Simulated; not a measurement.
**Molecular dynamics of GeH5ClO2 (part 1 of 5)**

- system: GeH5ClO2
- method: RKS BLYP/def2-SVP

It belongs to a series of runs on one base structure; here: dynamics from the highest image of the converged band. Figures and captions count atoms from 1; the log counts them from 0 in places.

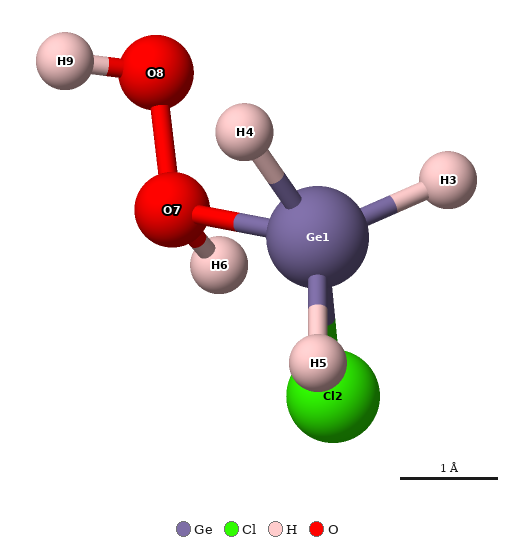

The input geometry (ball-and-stick view, seen at a tilt; atoms are numbered from 1 in the order of the input). Sticks mark near contacts. Bond lengths as drawn: Cl–Ge 2.70 Å, Ge–H 1.54 to 1.57 Å, Ge–O 2.10 Å, H–O 0.98 to 1.07 Å and O–O 1.49 Å.

### Input file
```yaml
crystal:
  periodic: [false, false, false]
  atoms:
    - { symbol: Ge, position_ang: [-0.380491, 0.895188, -0.591156] }
    - { symbol: Cl, position_ang: [0.429011, -1.231873, -2.034744] }
    - { symbol: H, position_ang: [-1.826676, 0.463722, -0.915645] }
    - { symbol: H, position_ang: [-0.400682, 1.71749, 0.743927] }
    - { symbol: H, position_ang: [0.397877, 1.733335, -1.633006] }
    - { symbol: H, position_ang: [0.578121, -1.31418, -0.244159] }
    - { symbol: O, position_ang: [0.642474, -0.561611, 0.513577] }
    - { symbol: O, position_ang: [-0.066418, -0.971508, 1.752508] }
    - { symbol: H, position_ang: [0.626784, -0.730761, 2.4086] }
basis:
  gaussian: { orbitals: def2-SVP }
hamiltonian:
  xc: blyp
md:
  timestep: 0.5
  n_steps: 200
  ensemble: nve
  temperature: 300.0
  initial_velocities: maxwell_boltzmann
  seed: 3436
```

Machine: 2 threads of Arm Neoverse V2, 24 GiB of memory available, shared host.

Launched with:
```bash
dft run input.yaml --threads 2 --pin off --max-ram 3072MiB --backend cpu --events-out ev --progress --plain --runs-dir out
```

### What the program printed
```
Engine: dft, aarch64-unknown-linux-gnu
Functional definition: BLYP
  parameter beta = 0.0042
  parameter a = 0.04918
  parameter b = 0.132
  parameter c = 0.2533
  parameter d = 0.349
  exchange = b88_x(beta = beta)
  correlation = lyp_c(a = a, b = b, c = c, d = d)
1122 factors; their error is unknown
mean field evaluation 1: about -73196.2860 eV, gradient 4.5e1 eV
mean field evaluation 2: about -73190.1282 eV, gradient 7.3e1 eV
mean field evaluation 4: about -73199.6703 eV, gradient 6.2e0 eV
mean field evaluation 8: about -73199.7773 eV, gradient 4.0e-2 eV
mean field evaluation 16: about -73199.7173 eV, gradient 1.1e-5 eV
mean field -73199.71730607 eV, -2690.0399944475 hartree, gradient 1.1e-5 eV, S^2 0.000000; 0 other end points of the search recorded, 0 dependent functions left out
the calculation of the forces begins
reference -73199.71762658 eV, -2690.0400062261 hartree; 35, 35 occupied and 68, 68 virtual orbitals, 1122 factors
md step     0: t =     0.00 fs  T =   300.0 K  F+E_penalty+E_count = -73199.71730607 eV  E_kin = 0.271446 eV  conserved = -73199.44586007 eV  (28 SCF iters)
these checks for a lower state are left out or cut short: starts, cluster_reference, orbital_swaps, neighbouring_geometries, increment
1122 factors; their error is unknown
mean field -73199.71314746 eV, -2690.0398416216 hartree, gradient 2.1e-5 eV, S^2 0.000000; 0 other end points of the search recorded, 0 dependent functions left out
the calculation of the forces begins
reference -73199.71346785 eV, -2690.0398533956 hartree; 35, 35 occupied and 68, 68 virtual orbitals, 1122 factors
md step     1: t =     0.50 fs  T =   295.4 K  F+E_penalty+E_count = -73199.71314746 eV  E_kin = 0.267271 eV  conserved = -73199.44587632 eV  (29 SCF iters)
[... from here on the SCF iterations and repeated set-up lines of each step are left out, up to the last step ...]
md step     2: t =     1.00 fs  T =   282.1 K  F+E_penalty+E_count = -73199.70100278 eV  E_kin = 0.255222 eV  conserved = -73199.44578113 eV  (30 SCF iters)
md step     3: t =     1.50 fs  T =   262.0 K  F+E_penalty+E_count = -73199.68261768 eV  E_kin = 0.237049 eV  conserved = -73199.44556917 eV  (29 SCF iters)
md step     4: t =     2.00 fs  T =   238.9 K  F+E_penalty+E_count = -73199.66147970 eV  E_kin = 0.216196 eV  conserved = -73199.44528351 eV  (30 SCF iters)
md step     5: t =     2.50 fs  T =   217.8 K  F+E_penalty+E_count = -73199.64210580 eV  E_kin = 0.197087 eV  conserved = -73199.44501863 eV  (29 SCF iters)
md step     6: t =     3.00 fs  T =   203.1 K  F+E_penalty+E_count = -73199.62860503 eV  E_kin = 0.183724 eV  conserved = -73199.44488112 eV  (29 SCF iters)
md step     7: t =     3.50 fs  T =   196.9 K  F+E_penalty+E_count = -73199.62309846 eV  E_kin = 0.178171 eV  conserved = -73199.44492730 eV  (30 SCF iters)
md step     8: t =     4.00 fs  T =   198.7 K  F+E_penalty+E_count = -73199.62489341 eV  E_kin = 0.179768 eV  conserved = -73199.44512567 eV  (29 SCF iters)
md step     9: t =     4.50 fs  T =   205.1 K  F+E_penalty+E_count = -73199.63094118 eV  E_kin = 0.185561 eV  conserved = -73199.44537983 eV  (28 SCF iters)
md step    10: t =     5.00 fs  T =   211.8 K  F+E_penalty+E_count = -73199.63725886 eV  E_kin = 0.191669 eV  conserved = -73199.44558944 eV  (30 SCF iters)
md step    11: t =     5.50 fs  T =   215.2 K  F+E_penalty+E_count = -73199.64044365 eV  E_kin = 0.194745 eV  conserved = -73199.44569848 eV  (30 SCF iters)
md step    12: t =     6.00 fs  T =   213.2 K  F+E_penalty+E_count = -73199.63856835 eV  E_kin = 0.192865 eV  conserved = -73199.44570301 eV  (30 SCF iters)
md step    13: t =     6.50 fs  T =   205.2 K  F+E_penalty+E_count = -73199.63130811 eV  E_kin = 0.185677 eV  conserved = -73199.44563082 eV  (30 SCF iters)
md step    14: t =     7.00 fs  T =   192.4 K  F+E_penalty+E_count = -73199.61956756 eV  E_kin = 0.174050 eV  conserved = -73199.44551747 eV  (29 SCF iters)
md step    15: t =     7.50 fs  T =   176.4 K  F+E_penalty+E_count = -73199.60495837 eV  E_kin = 0.159566 eV  conserved = -73199.44539221 eV  (29 SCF iters)
md step    16: t =     8.00 fs  T =   159.2 K  F+E_penalty+E_count = -73199.58934939 eV  E_kin = 0.144076 eV  conserved = -73199.44527305 eV  (29 SCF iters)
md step    17: t =     8.50 fs  T =   143.0 K  F+E_penalty+E_count = -73199.57456519 eV  E_kin = 0.129395 eV  conserved = -73199.44517066 eV  (30 SCF iters)
md step    18: t =     9.00 fs  T =   129.4 K  F+E_penalty+E_count = -73199.56220688 eV  E_kin = 0.117117 eV  conserved = -73199.44508990 eV  (31 SCF iters)
md step    19: t =     9.50 fs  T =   119.9 K  F+E_penalty+E_count = -73199.55355335 eV  E_kin = 0.108519 eV  conserved = -73199.44503392 eV  (29 SCF iters)
md step    20: t =    10.00 fs  T =   115.5 K  F+E_penalty+E_count = -73199.54949469 eV  E_kin = 0.104489 eV  conserved = -73199.44500594 eV  (30 SCF iters)
md step    21: t =    10.50 fs  T =   116.6 K  F+E_penalty+E_count = -73199.55047267 eV  E_kin = 0.105463 eV  conserved = -73199.44500996 eV  (31 SCF iters)
md step    22: t =    11.00 fs  T =   123.1 K  F+E_penalty+E_count = -73199.55641865 eV  E_kin = 0.111369 eV  conserved = -73199.44504949 eV  (30 SCF iters)
md step    23: t =    11.50 fs  T =   134.4 K  F+E_penalty+E_count = -73199.56669986 eV  E_kin = 0.121572 eV  conserved = -73199.44512740 eV  (30 SCF iters)
md step    24: t =    12.00 fs  T =   149.0 K  F+E_penalty+E_count = -73199.58009056 eV  E_kin = 0.134848 eV  conserved = -73199.44524254 eV  (30 SCF iters)
md step    25: t =    12.50 fs  T =   165.1 K  F+E_penalty+E_count = -73199.59480621 eV  E_kin = 0.149419 eV  conserved = -73199.44538718 eV  (30 SCF iters)
md step    26: t =    13.00 fs  T =   180.3 K  F+E_penalty+E_count = -73199.60864416 eV  E_kin = 0.163100 eV  conserved = -73199.44554367 eV  (30 SCF iters)
md step    27: t =    13.50 fs  T =   191.9 K  F+E_penalty+E_count = -73199.61928058 eV  E_kin = 0.173599 eV  conserved = -73199.44568121 eV  (30 SCF iters)
md step    28: t =    14.00 fs  T =   197.8 K  F+E_penalty+E_count = -73199.62475553 eV  E_kin = 0.178997 eV  conserved = -73199.44575813 eV  (30 SCF iters)
md step    29: t =    14.50 fs  T =   197.1 K  F+E_penalty+E_count = -73199.62410261 eV  E_kin = 0.178370 eV  conserved = -73199.44573309 eV  (30 SCF iters)
md step    30: t =    15.00 fs  T =   190.5 K  F+E_penalty+E_count = -73199.61794054 eV  E_kin = 0.172353 eV  conserved = -73199.44558801 eV  (30 SCF iters)
md step    31: t =    15.50 fs  T =   180.5 K  F+E_penalty+E_count = -73199.60868563 eV  E_kin = 0.163331 eV  conserved = -73199.44535472 eV  (30 SCF iters)
md step    32: t =    16.00 fs  T =   171.2 K  F+E_penalty+E_count = -73199.60002255 eV  E_kin = 0.154903 eV  conserved = -73199.44511918 eV  (30 SCF iters)
md step    33: t =    16.50 fs  T =   166.4 K  F+E_penalty+E_count = -73199.59558814 eV  E_kin = 0.150601 eV  conserved = -73199.44498744 eV  (30 SCF iters)
md step    34: t =    17.00 fs  T =   168.4 K  F+E_penalty+E_count = -73199.59739497 eV  E_kin = 0.152372 eV  conserved = -73199.44502291 eV  (30 SCF iters)
md step    35: t =    17.50 fs  T =   176.5 K  F+E_penalty+E_count = -73199.60490587 eV  E_kin = 0.159703 eV  conserved = -73199.44520283 eV  (30 SCF iters)
md step    36: t =    18.00 fs  T =   187.8 K  F+E_penalty+E_count = -73199.61536315 eV  E_kin = 0.169927 eV  conserved = -73199.44543575 eV  (30 SCF iters)
md step    37: t =    18.50 fs  T =   198.4 K  F+E_penalty+E_count = -73199.62512532 eV  E_kin = 0.179502 eV  conserved = -73199.44562328 eV  (29 SCF iters)
md step    38: t =    19.00 fs  T =   204.9 K  F+E_penalty+E_count = -73199.63114627 eV  E_kin = 0.185436 eV  conserved = -73199.44571008 eV  (29 SCF iters)
md step    39: t =    19.50 fs  T =   205.7 K  F+E_penalty+E_count = -73199.63185275 eV  E_kin = 0.186158 eV  conserved = -73199.44569448 eV  (29 SCF iters)
md step    40: t =    20.00 fs  T =   200.7 K  F+E_penalty+E_count = -73199.62723399 eV  E_kin = 0.181626 eV  conserved = -73199.44560757 eV  (30 SCF iters)
md step    41: t =    20.50 fs  T =   191.1 K  F+E_penalty+E_count = -73199.61841334 eV  E_kin = 0.172924 eV  conserved = -73199.44548915 eV  (29 SCF iters)
md step    42: t =    21.00 fs  T =   178.7 K  F+E_penalty+E_count = -73199.60706800 eV  E_kin = 0.161698 eV  conserved = -73199.44537027 eV  (29 SCF iters)
md step    43: t =    21.50 fs  T =   165.4 K  F+E_penalty+E_count = -73199.59494886 eV  E_kin = 0.149680 eV  conserved = -73199.44526909 eV  (30 SCF iters)
md step    44: t =    22.00 fs  T =   152.9 K  F+E_penalty+E_count = -73199.58358297 eV  E_kin = 0.138389 eV  conserved = -73199.44519350 eV  (30 SCF iters)
md step    45: t =    22.50 fs  T =   142.6 K  F+E_penalty+E_count = -73199.57413702 eV  E_kin = 0.128993 eV  conserved = -73199.44514365 eV  (29 SCF iters)
md step    46: t =    23.00 fs  T =   135.1 K  F+E_penalty+E_count = -73199.56738976 eV  E_kin = 0.122272 eV  conserved = -73199.44511733 eV  (31 SCF iters)
md step    47: t =    23.50 fs  T =   131.1 K  F+E_penalty+E_count = -73199.56375268 eV  E_kin = 0.118640 eV  conserved = -73199.44511223 eV  (31 SCF iters)
md step    48: t =    24.00 fs  T =   130.6 K  F+E_penalty+E_count = -73199.56330253 eV  E_kin = 0.118176 eV  conserved = -73199.44512621 eV  (31 SCF iters)
md step    49: t =    24.50 fs  T =   133.3 K  F+E_penalty+E_count = -73199.56580925 eV  E_kin = 0.120651 eV  conserved = -73199.44515836 eV  (31 SCF iters)
md step    50: t =    25.00 fs  T =   138.8 K  F+E_penalty+E_count = -73199.57075363 eV  E_kin = 0.125546 eV  conserved = -73199.44520794 eV  (31 SCF iters)
md step    51: t =    25.50 fs  T =   146.0 K  F+E_penalty+E_count = -73199.57734499 eV  E_kin = 0.132072 eV  conserved = -73199.44527310 eV  (29 SCF iters)
md step    52: t =    26.00 fs  T =   153.8 K  F+E_penalty+E_count = -73199.58455509 eV  E_kin = 0.139205 eV  conserved = -73199.44535014 eV  (29 SCF iters)
md step    53: t =    26.50 fs  T =   161.1 K  F+E_penalty+E_count = -73199.59118660 eV  E_kin = 0.145755 eV  conserved = -73199.44543180 eV  (29 SCF iters)
md step    54: t =    27.00 fs  T =   166.3 K  F+E_penalty+E_count = -73199.59599753 eV  E_kin = 0.150491 eV  conserved = -73199.44550612 eV  (29 SCF iters)
md step    55: t =    27.50 fs  T =   168.4 K  F+E_penalty+E_count = -73199.59789439 eV  E_kin = 0.152338 eV  conserved = -73199.44555644 eV  (29 SCF iters)
md step    56: t =    28.00 fs  T =   166.5 K  F+E_penalty+E_count = -73199.59618871 eV  E_kin = 0.150624 eV  conserved = -73199.44556468 eV  (29 SCF iters)
md step    57: t =    28.50 fs  T =   160.6 K  F+E_penalty+E_count = -73199.59087103 eV  E_kin = 0.145355 eV  conserved = -73199.44551641 eV  (29 SCF iters)
md step    58: t =    29.00 fs  T =   151.9 K  F+E_penalty+E_count = -73199.58281167 eV  E_kin = 0.137401 eV  conserved = -73199.44541020 eV  (29 SCF iters)
md step    59: t =    29.50 fs  T =   142.0 K  F+E_penalty+E_count = -73199.57375554 eV  E_kin = 0.128490 eV  conserved = -73199.44526568 eV  (28 SCF iters)
md step    60: t =    30.00 fs  T =   133.6 K  F+E_penalty+E_count = -73199.56600207 eV  E_kin = 0.120879 eV  conserved = -73199.44512317 eV  (30 SCF iters)
md step    61: t =    30.50 fs  T =   129.0 K  F+E_penalty+E_count = -73199.56178369 eV  E_kin = 0.116753 eV  conserved = -73199.44503045 eV  (30 SCF iters)
md step    62: t =    31.00 fs  T =   129.9 K  F+E_penalty+E_count = -73199.56254302 eV  E_kin = 0.117521 eV  conserved = -73199.44502154 eV  (29 SCF iters)
md step    63: t =    31.50 fs  T =   136.3 K  F+E_penalty+E_count = -73199.56843036 eV  E_kin = 0.123333 eV  conserved = -73199.44509718 eV  (29 SCF iters)
md step    64: t =    32.00 fs  T =   147.1 K  F+E_penalty+E_count = -73199.57828352 eV  E_kin = 0.133058 eV  conserved = -73199.44522555 eV  (29 SCF iters)
md step    65: t =    32.50 fs  T =   160.0 K  F+E_penalty+E_count = -73199.59009168 eV  E_kin = 0.144732 eV  conserved = -73199.44535995 eV  (29 SCF iters)
md step    66: t =    33.00 fs  T =   172.7 K  F+E_penalty+E_count = -73199.60169292 eV  E_kin = 0.156233 eV  conserved = -73199.44546038 eV  (29 SCF iters)
md step    67: t =    33.50 fs  T =   183.3 K  F+E_penalty+E_count = -73199.61138343 eV  E_kin = 0.165876 eV  conserved = -73199.44550776 eV  (30 SCF iters)
md step    68: t =    34.00 fs  T =   190.9 K  F+E_penalty+E_count = -73199.61823150 eV  E_kin = 0.172728 eV  conserved = -73199.44550339 eV  (30 SCF iters)
md step    69: t =    34.50 fs  T =   195.2 K  F+E_penalty+E_count = -73199.62208273 eV  E_kin = 0.176621 eV  conserved = -73199.44546206 eV  (29 SCF iters)
md step    70: t =    35.00 fs  T =   196.7 K  F+E_penalty+E_count = -73199.62336065 eV  E_kin = 0.177959 eV  conserved = -73199.44540203 eV  (29 SCF iters)
md step    71: t =    35.50 fs  T =   196.1 K  F+E_penalty+E_count = -73199.62280053 eV  E_kin = 0.177461 eV  conserved = -73199.44533937 eV  (30 SCF iters)
md step    72: t =    36.00 fs  T =   194.4 K  F+E_penalty+E_count = -73199.62121188 eV  E_kin = 0.175927 eV  conserved = -73199.44528442 eV  (30 SCF iters)
md step    73: t =    36.50 fs  T =   192.4 K  F+E_penalty+E_count = -73199.61931934 eV  E_kin = 0.174078 eV  conserved = -73199.44524174 eV  (29 SCF iters)
md step    74: t =    37.00 fs  T =   190.6 K  F+E_penalty+E_count = -73199.61768704 eV  E_kin = 0.172475 eV  conserved = -73199.44521160 eV  (30 SCF iters)
md step    75: t =    37.50 fs  T =   189.6 K  F+E_penalty+E_count = -73199.61670884 eV  E_kin = 0.171517 eV  conserved = -73199.44519197 eV  (30 SCF iters)
md step    76: t =    38.00 fs  T =   189.5 K  F+E_penalty+E_count = -73199.61663717 eV  E_kin = 0.171457 eV  conserved = -73199.44517974 eV  (29 SCF iters)
md step    77: t =    38.50 fs  T =   190.6 K  F+E_penalty+E_count = -73199.61762679 eV  E_kin = 0.172455 eV  conserved = -73199.44517207 eV  (30 SCF iters)
md step    78: t =    39.00 fs  T =   193.0 K  F+E_penalty+E_count = -73199.61977487 eV  E_kin = 0.174607 eV  conserved = -73199.44516815 eV  (29 SCF iters)
md step    79: t =    39.50 fs  T =   196.7 K  F+E_penalty+E_count = -73199.62314294 eV  E_kin = 0.177977 eV  conserved = -73199.44516632 eV  (30 SCF iters)
md step    80: t =    40.00 fs  T =   201.8 K  F+E_penalty+E_count = -73199.62776756 eV  E_kin = 0.182600 eV  conserved = -73199.44516783 eV  (30 SCF iters)
md step    81: t =    40.50 fs  T =   208.3 K  F+E_penalty+E_count = -73199.63364762 eV  E_kin = 0.188473 eV  conserved = -73199.44517496 eV  (30 SCF iters)
md step    82: t =    41.00 fs  T =   216.1 K  F+E_penalty+E_count = -73199.64071689 eV  E_kin = 0.195527 eV  conserved = -73199.44519014 eV  (30 SCF iters)
md step    83: t =    41.50 fs  T =   225.0 K  F+E_penalty+E_count = -73199.64880491 eV  E_kin = 0.203588 eV  conserved = -73199.44521712 eV  (30 SCF iters)
md step    84: t =    42.00 fs  T =   234.7 K  F+E_penalty+E_count = -73199.65758589 eV  E_kin = 0.212327 eV  conserved = -73199.44525937 eV  (29 SCF iters)
md step    85: t =    42.50 fs  T =   244.5 K  F+E_penalty+E_count = -73199.66652987 eV  E_kin = 0.221210 eV  conserved = -73199.44531961 eV  (30 SCF iters)
md step    86: t =    43.00 fs  T =   253.6 K  F+E_penalty+E_count = -73199.67487035 eV  E_kin = 0.229473 eV  conserved = -73199.44539731 eV  (30 SCF iters)
md step    87: t =    43.50 fs  T =   261.0 K  F+E_penalty+E_count = -73199.68161929 eV  E_kin = 0.236132 eV  conserved = -73199.44548740 eV  (30 SCF iters)
md step    88: t =    44.00 fs  T =   265.3 K  F+E_penalty+E_count = -73199.68565912 eV  E_kin = 0.240083 eV  conserved = -73199.44557612 eV  (30 SCF iters)
md step    89: t =    44.50 fs  T =   265.6 K  F+E_penalty+E_count = -73199.68595142 eV  E_kin = 0.240310 eV  conserved = -73199.44564147 eV  (30 SCF iters)
md step    90: t =    45.00 fs  T =   261.1 K  F+E_penalty+E_count = -73199.68186738 eV  E_kin = 0.236212 eV  conserved = -73199.44565533 eV  (30 SCF iters)
md step    91: t =    45.50 fs  T =   252.0 K  F+E_penalty+E_count = -73199.67359607 eV  E_kin = 0.228004 eV  conserved = -73199.44559199 eV  (30 SCF iters)
md step    92: t =    46.00 fs  T =   239.9 K  F+E_penalty+E_count = -73199.66249654 eV  E_kin = 0.217053 eV  conserved = -73199.44544339 eV  (29 SCF iters)
md step    93: t =    46.50 fs  T =   227.6 K  F+E_penalty+E_count = -73199.65117572 eV  E_kin = 0.205943 eV  conserved = -73199.44523232 eV  (30 SCF iters)
md step    94: t =    47.00 fs  T =   218.9 K  F+E_penalty+E_count = -73199.64309285 eV  E_kin = 0.198074 eV  conserved = -73199.44501851 eV  (30 SCF iters)
md step    95: t =    47.50 fs  T =   217.5 K  F+E_penalty+E_count = -73199.64164832 eV  E_kin = 0.196771 eV  conserved = -73199.44487770 eV  (30 SCF iters)
md step    96: t =    48.00 fs  T =   225.7 K  F+E_penalty+E_count = -73199.64904467 eV  E_kin = 0.204177 eV  conserved = -73199.44486796 eV  (29 SCF iters)
md step    97: t =    48.50 fs  T =   243.6 K  F+E_penalty+E_count = -73199.66543322 eV  E_kin = 0.220436 eV  conserved = -73199.44499680 eV  (30 SCF iters)
md step    98: t =    49.00 fs  T =   269.2 K  F+E_penalty+E_count = -73199.68880696 eV  E_kin = 0.243590 eV  conserved = -73199.44521739 eV  (29 SCF iters)
md step    99: t =    49.50 fs  T =   298.7 K  F+E_penalty+E_count = -73199.71569555 eV  E_kin = 0.270241 eV  conserved = -73199.44545478 eV  (30 SCF iters)
md step   100: t =    50.00 fs  T =   327.8 K  F+E_penalty+E_count = -73199.74228274 eV  E_kin = 0.296638 eV  conserved = -73199.44564462 eV  (29 SCF iters)
md step   101: t =    50.50 fs  T =   353.3 K  F+E_penalty+E_count = -73199.76540223 eV  E_kin = 0.319649 eV  conserved = -73199.44575308 eV  (30 SCF iters)
md step   102: t =    51.00 fs  T =   372.8 K  F+E_penalty+E_count = -73199.78307566 eV  E_kin = 0.337294 eV  conserved = -73199.44578140 eV  (30 SCF iters)
md step   103: t =    51.50 fs  T =   385.5 K  F+E_penalty+E_count = -73199.79454892 eV  E_kin = 0.348798 eV  conserved = -73199.44575046 eV  (30 SCF iters)
md step   104: t =    52.00 fs  T =   391.6 K  F+E_penalty+E_count = -73199.80001589 eV  E_kin = 0.354330 eV  conserved = -73199.44568590 eV  (30 SCF iters)
md step   105: t =    52.50 fs  T =   391.9 K  F+E_penalty+E_count = -73199.80024741 eV  E_kin = 0.354639 eV  conserved = -73199.44560860 eV  (30 SCF iters)
md step   106: t =    53.00 fs  T =   387.6 K  F+E_penalty+E_count = -73199.79627565 eV  E_kin = 0.350745 eV  conserved = -73199.44553088 eV  (30 SCF iters)
md step   107: t =    53.50 fs  T =   379.9 K  F+E_penalty+E_count = -73199.78919426 eV  E_kin = 0.343735 eV  conserved = -73199.44545935 eV  (30 SCF iters)
md step   108: t =    54.00 fs  T =   369.9 K  F+E_penalty+E_count = -73199.78005952 eV  E_kin = 0.334666 eV  conserved = -73199.44539367 eV  (30 SCF iters)
md step   109: t =    54.50 fs  T =   358.7 K  F+E_penalty+E_count = -73199.76987054 eV  E_kin = 0.324538 eV  conserved = -73199.44533271 eV  (30 SCF iters)
```

Timing: the BLYP/def2-SVP dynamics run behind this (9 atoms in its input) took 5.1 min (wall time) on 2 threads of Arm Neoverse V2. The machine was shared with other jobs. The program was a development build.
